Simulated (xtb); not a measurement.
C$_{6}$H$_{7}$Al: geometry relaxation (part 1 of 4)

System: C$_{6}$H$_{7}$Al.
Method: GFN1-xTB (xtb 6.7.1).

The geometry comes from this level: GFN2-xTB.

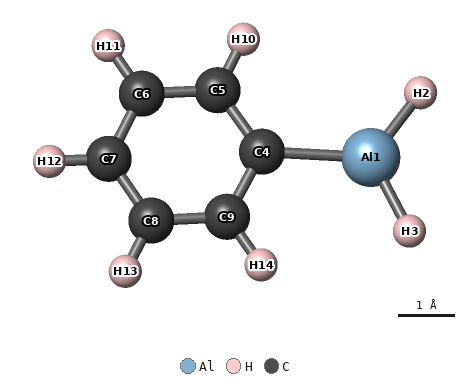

*The input geometry (ball-and-stick view, seen at a tilt; atoms are numbered from 1 in the order of the input). Sticks mark near contacts.*

**The input (mol.xyz)**
```
14

Al     1.40094000     2.33718000    -0.04006000
H      2.20756000     2.96362000     1.12950000
H      1.37529000     3.11049000    -1.38607000
C      0.41027000     0.62417000     0.08504000
C      0.34033000    -0.22842000     1.19208000
C     -0.38925000    -1.40328000     1.14333000
C     -1.06655000    -1.75156000    -0.01485000
C     -1.01532000    -0.92506000    -1.12620000
C     -0.28364000     0.24759000    -1.07185000
H      0.86987000     0.04246000     2.09908000
H     -0.43230000    -2.05243000     2.00706000
H     -1.63589000    -2.66941000    -0.05086000
H     -1.54602000    -1.19903000    -2.02772000
H     -0.23530000     0.90367000    -1.93849000
```

**File .CHRG**
```
0
```

**File .UHF**
```
0
```

Machine: 1 thread of Intel Xeon @ 2.90GHz (Ice Lake), 360 GiB of memory available, shared host.

Launch command:
```bash
xtb mol.xyz --gfn 1 --ohess vtight | tee xtb.out
```

**The program's output**
```
* xtb version 6.7.1
   ID    Z sym.   atoms
    1   13 Al     1
    2    1 H      2, 3, 10-14
    3    6 C      4-9

           -------------------------------------------------
          |                Calculation Setup                |
           -------------------------------------------------

          program call               : xtb mol.xyz --gfn 1 --ohess vtight
          coordinate file            : mol.xyz
          omp threads                :                     1

           -------------------------------------------------
          |                 G F N 1 - x T B                 |
           -------------------------------------------------

      * Hamiltonian:
        H0-scaling (s, p, d)           1.850000    2.250000    2.000000
        zeta-weighting                 0.000000
      * Dispersion:
        s8                             2.400000
        a1                             0.630000
        a2                             5.000000
        s9                             0.000000
      * Repulsion:
        kExp                           1.500000
        rExp                           1.000000
      * Coulomb:
        alpha                          2.000000
        third order                    atomic
        anisotropic                    false
      * Halogen bond correction:
        rad-scale                      1.300000
        damping                        0.440000

          ...................................................
          :                      SETUP                      :
          :.................................................:
          :  # basis functions                  48          :
          :  # atomic orbitals                  47          :
          :  # shells                           29          :
          :  # electrons                        34          :
          :  # halogen bonds                     0          :
          :  max. iterations                   250          :
          :  Hamiltonian                  GFN1-xTB          :
          :  restarted?                      false          :
          :  GBSA solvation                  false          :
          :  PC potential                    false          :
          :  electronic temp.          300.0000000     K    :
          :  accuracy                    1.0000000          :
          :  -> integral cutoff          0.2500000E+02      :
          :  -> integral neglect         0.1000000E-07      :
          :  -> SCF convergence          0.1000000E-05 Eh   :
          :  -> wf. convergence          0.2000000E-04 e    :
          :  Broyden damping             0.4000000          :
          :  net charge                          0          :
          :  unpaired electrons                  0          :
          ...................................................

 iter      E             dE          RMSdq      gap      omega  full diag
   1    -17.9235633 -0.179236E+02  0.896E+00    4.49       0.0  T
   2    -17.9803577 -0.567944E-01  0.545E+00    4.20       1.0  T
   3    -17.9770280  0.332962E-02  0.744E-01    4.04       1.0  T
   4    -17.9824329 -0.540487E-02  0.176E-01    4.16       1.0  T
   5    -17.9828144 -0.381462E-03  0.324E-02    4.14       1.0  T
   6    -17.9828287 -0.142753E-04  0.226E-03    4.14      11.8  T
   7    -17.9828287 -0.353696E-07  0.593E-04    4.14      45.1  T
   8    -17.9828287 -0.230507E-08  0.179E-04    4.14     149.5  T
   9    -17.9828287 -0.212275E-09  0.693E-05    4.14     385.4  T

   *** convergence criteria satisfied after 9 iterations ***

         #    Occupation            Energy/Eh            Energy/eV
      -------------------------------------------------------------
         1        2.0000           -0.6656287             -18.1127
       ...           ...                  ...                  ...
        11        2.0000           -0.5081099             -13.8264
        12        2.0000           -0.4940465             -13.4437
        13        2.0000           -0.4621884             -12.5768
        14        2.0000           -0.4463159             -12.1449
        15        2.0000           -0.4362619             -11.8713
        16        2.0000           -0.4341600             -11.8141
        17        2.0000           -0.4158759             -11.3166 (HOMO)
        18                         -0.2635892              -7.1726 (LUMO)
        19                         -0.2576332              -7.0106
        20                         -0.1981727              -5.3926
        21                         -0.1475196              -4.0142
        22                         -0.1242360              -3.3806
       ...                                ...                  ...
        47                          1.0915169              29.7017
      -------------------------------------------------------------
                  HL-Gap            0.1522866 Eh            4.1439 eV
             Fermi-level           -0.3397325 Eh           -9.2446 eV

 SCC (total)                   0 d,  0 h,  0 min,  0.030 sec
 SCC setup                      ...        0 min,  0.000 sec (  0.782%)
 Dispersion                     ...        0 min,  0.000 sec (  0.335%)
 classical contributions        ...        0 min,  0.000 sec (  0.147%)
 integral evaluation            ...        0 min,  0.007 sec ( 24.209%)
 iterations                     ...        0 min,  0.007 sec ( 24.745%)
 molecular gradient             ...        0 min,  0.014 sec ( 48.378%)
 printout                       ...        0 min,  0.000 sec (  1.319%)

         :::::::::::::::::::::::::::::::::::::::::::::::::::::
         ::                     SUMMARY                     ::
         :::::::::::::::::::::::::::::::::::::::::::::::::::::
         :: total energy             -17.693675606679 Eh    ::
         :: gradient norm              0.014064845402 Eh/a0 ::
         :: HOMO-LUMO gap              4.143930132618 eV    ::
         ::.................................................::
         :: SCC energy               -17.982828694393 Eh    ::
         :: -> electrostatic           0.006064924199 Eh    ::
         :: repulsion energy           0.295242431725 Eh    ::
         :: dispersion energy         -0.006089344011 Eh    ::
         :: halogen bond corr.         0.000000000000 Eh    ::
         :: add. restraining           0.000000000000 Eh    ::
         :: total charge               0.000000000000 e     ::
         :::::::::::::::::::::::::::::::::::::::::::::::::::::

      -----------------------------------------------------------
     |                   =====================                   |
     |                        A N C O P T                        |
     |                   =====================                   |
     |               Approximate Normal Coordinate               |
     |                Rational Function Optimizer                |
      -----------------------------------------------------------
      -----------------------------------------------------------
     |                   =====================                   |
     |                        A N C O P T                        |
     |                   =====================                   |
     |               Approximate Normal Coordinate               |
     |                Rational Function Optimizer                |
      -----------------------------------------------------------

          ...................................................
          :                      SETUP                      :
          :.................................................:
          :   optimization level         verytight          :
          :   max. optcycles                   280          :
          :   ANC micro-cycles                  20          :
          :   degrees of freedom                36          :
          :.................................................:
          :   RF solver                   davidson          :
          :   write xtbopt.log                true          :
          :   linear?                        false          :
          :   energy convergence         0.1000000E-06 Eh   :
          :   grad. convergence          0.2000000E-03 Eh/α :
          :   maxmium RF displ.          1.0000000          :
          :   Hlow (freq-cutoff)         0.1000000E-01      :
          :   Hmax (freq-cutoff)         5.0000000          :
          :   S6 in model hess.         20.0000000          :
          ...................................................

generating ANC from exact Hessian ...
Using Lindh-Hessian (1995)
 Shifting diagonal of input Hessian by    9.2475915454618054E-003
 Lowest  eigenvalues of input Hessian
    0.000000    0.000000    0.000000    0.000000    0.000000    0.000000
    0.010000    0.010550    0.012408    0.016057    0.018519    0.023281
    0.024311    0.028479    0.032890    0.062557    0.069868    0.081040
 Highest eigenvalues
    1.326807    1.511681    1.533609    1.848666    1.965325    1.970353

........................................................................
.............................. CYCLE    1 ..............................
........................................................................

 iter      E             dE          RMSdq      gap      omega  full diag
   1    -17.9828287 -0.179828E+02  0.297E-05    4.14       0.0  T
   2    -17.9828287 -0.108713E-11  0.171E-05    4.14    1561.8  T
   3    -17.9828287  0.710543E-13  0.594E-06    4.14    4502.5  T
     SCC iter.                  ...        0 min,  0.003 sec
     gradient                   ...        0 min,  0.015 sec
 * total energy  :   -17.6936756 Eh     change       -0.6590284E-11 Eh
   gradient norm :     0.0140646 Eh/α   predicted     0.0000000E+00 (-100.00%)
   displ. norm   :     0.1456980 α      lambda       -0.8619712E-03
   maximum displ.:     0.0905746 α      in ANC's #5, #3, #7, ...

........................................................................
.............................. CYCLE    2 ..............................
........................................................................

 iter      E             dE          RMSdq      gap      omega  full diag
   1    -17.9765572 -0.179766E+02  0.236E-02    4.12       0.0  T
   2    -17.9765636 -0.639955E-05  0.113E-02    4.13       2.4  T
   3    -17.9765640 -0.394532E-06  0.590E-03    4.13       4.5  T
   4    -17.9765640 -0.650128E-07  0.209E-03    4.13      12.8  T
   5    -17.9765640 -0.104238E-07  0.527E-04    4.13      50.7  T
   6    -17.9765640 -0.830624E-09  0.703E-05    4.13     380.0  T
   7    -17.9765640 -0.228972E-10  0.999E-06    4.13    2675.2  T
     SCC iter.                  ...        0 min,  0.005 sec
     gradient                   ...        0 min,  0.016 sec
 * total energy  :   -17.6942009 Eh     change       -0.5252943E-03 Eh
   gradient norm :     0.0051032 Eh/α   predicted    -0.4401331E-03 ( -16.21%)
   displ. norm   :     0.1390932 α      lambda       -0.2654853E-03
   maximum displ.:     0.1319214 α      in ANC's #3, #7, #13, ...

........................................................................
.............................. CYCLE    3 ..............................
........................................................................

 iter      E             dE          RMSdq      gap      omega  full diag
   1    -17.9738930 -0.179739E+02  0.131E-02    4.13       0.0  T
   2    -17.9738939 -0.880944E-06  0.634E-03    4.13       4.2  T
   3    -17.9738940 -0.485825E-07  0.335E-03    4.13       8.0  T
   4    -17.9738940 -0.243914E-07  0.696E-04    4.13      38.4  T
   5    -17.9738940 -0.248700E-08  0.169E-04    4.13     157.9  T
   6    -17.9738940 -0.122256E-09  0.302E-05    4.13     884.8  T
     SCC iter.                  ...        0 min,  0.004 sec
     gradient                   ...        0 min,  0.014 sec
 * total energy  :   -17.6943868 Eh     change       -0.1858629E-03 Eh
   gradient norm :     0.0026741 Eh/α   predicted    -0.1353087E-03 ( -27.20%)
   displ. norm   :     0.1154692 α      lambda       -0.1194067E-03
   maximum displ.:     0.1095281 α      in ANC's #3, #7, #13, ...

........................................................................
.............................. CYCLE    4 ..............................
........................................................................

 iter      E             dE          RMSdq      gap      omega  full diag
   1    -17.9742441 -0.179742E+02  0.597E-03    4.13       0.0  T
   2    -17.9742444 -0.361461E-06  0.276E-03    4.13       9.7  T
   3    -17.9742445 -0.333241E-07  0.144E-03    4.13      18.6  T
   4    -17.9742445 -0.328047E-08  0.431E-04    4.13      61.9  T
   5    -17.9742445 -0.414580E-09  0.110E-04    4.13     241.9  T
   6    -17.9742445 -0.338964E-10  0.196E-05    4.13    1364.8  T
     SCC iter.                  ...        0 min,  0.005 sec
     gradient                   ...        0 min,  0.015 sec
 * total energy  :   -17.6944799 Eh     change       -0.9318044E-04 Eh
   gradient norm :     0.0030391 Eh/α   predicted    -0.6050107E-04 ( -35.07%)
   displ. norm   :     0.0981129 α      lambda       -0.8726463E-04
   maximum displ.:     0.0902020 α      in ANC's #3, #7, #4, ...

........................................................................
.............................. CYCLE    5 ..............................
........................................................................

 iter      E             dE          RMSdq      gap      omega  full diag
   1    -17.9755308 -0.179755E+02  0.398E-03    4.14       0.0  T
   2    -17.9755308 -0.718184E-07  0.232E-03    4.13      11.5  T
   3    -17.9755308 -0.552403E-08  0.112E-03    4.13      23.9  T
   4    -17.9755308 -0.341304E-08  0.219E-04    4.13     121.8  T
   5    -17.9755308 -0.127024E-09  0.403E-05    4.13     663.6  T
   6    -17.9755308 -0.142251E-10  0.121E-05    4.13    2212.5  T
     SCC iter.                  ...        0 min,  0.005 sec
     gradient                   ...        0 min,  0.010 sec
 * total energy  :   -17.6945343 Eh     change       -0.5432905E-04 Eh
   gradient norm :     0.0023784 Eh/α   predicted    -0.4405291E-04 ( -18.91%)
   displ. norm   :     0.0810113 α      lambda       -0.7103663E-04
   maximum displ.:     0.0739956 α      in ANC's #3, #4, #7, ...

........................................................................
.............................. CYCLE    6 ..............................
........................................................................

 iter      E             dE          RMSdq      gap      omega  full diag
   1    -17.9767187 -0.179767E+02  0.399E-03    4.13       0.0  T
   2    -17.9767188 -0.707202E-07  0.203E-03    4.13      13.1  T
   3    -17.9767188 -0.266907E-08  0.102E-03    4.13      26.2  T
   4    -17.9767188 -0.304032E-08  0.155E-04    4.13     172.3  T
   5    -17.9767188 -0.972378E-10  0.463E-05    4.13     577.2  T
     SCC iter.                  ...        0 min,  0.002 sec
     gradient                   ...        0 min,  0.009 sec
 * total energy  :   -17.6945821 Eh     change       -0.4783566E-04 Eh
   gradient norm :     0.0013692 Eh/α   predicted    -0.3575218E-04 ( -25.26%)
   displ. norm   :     0.0877423 α      lambda       -0.2738493E-04
   maximum displ.:     0.0840902 α      in ANC's #3, #1, #7, ...

........................................................................
.............................. CYCLE    7 ..............................
........................................................................

 iter      E             dE          RMSdq      gap      omega  full diag
   1    -17.9764936 -0.179765E+02  0.421E-03    4.13       0.0  T
   2    -17.9764938 -0.208501E-06  0.154E-03    4.13      17.4  T
   3    -17.9764938 -0.176158E-07  0.602E-04    4.13      44.4  T
   4    -17.9764938 -0.226485E-08  0.210E-04    4.13     127.0  T
   5    -17.9764938 -0.908749E-10  0.722E-05    4.13     370.1  T
   6    -17.9764938 -0.288480E-11  0.167E-05    4.13    1600.4  T
     SCC iter.                  ...        0 min,  0.004 sec
     gradient                   ...        0 min,  0.015 sec
 * total energy  :   -17.6946136 Eh     change       -0.3148193E-04 Eh
   gradient norm :     0.0011459 Eh/α   predicted    -0.1374092E-04 ( -56.35%)
   displ. norm   :     0.0558902 α      lambda       -0.1221377E-04
   maximum displ.:     0.0521416 α      in ANC's #3, #7, #1, ...

........................................................................
.............................. CYCLE    8 ..............................
........................................................................
```

Timing: the xtb run behind this (14 atoms in its input) needed 2.5 s of wall time on one thread of Intel Xeon Platinum 8375C (Ice Lake). The machine was shared with other jobs.
